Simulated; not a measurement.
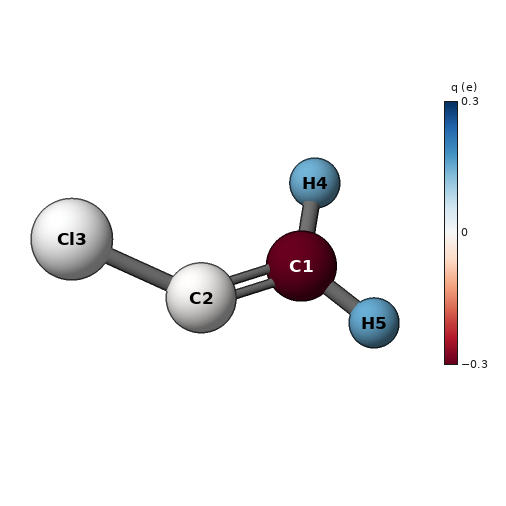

Atoms are coloured by their Mulliken charges. Charge 0, doublet. The geometry was computed by an optimisation with PBE0-D4/def2-TZVP. No frequency run is at hand to confirm it as a minimum. Properties computed with UKS PBE0-D4/def2-TZVP.

List the Mulliken charges.

```csv
atom,value (e)
C1,−0.30
C2,0.00
Cl3,0.00
H4,0.15
H5,0.15
```

Mulliken values depend strongly on the basis set and can even reverse the polarity of a bond.

Run time: the PBE0-D4/def2-TZVP relaxation behind this (5 atoms in its input) took 15 s on 2 threads of Arm Neoverse V2. The host was shared with other jobs. The program was a development build.
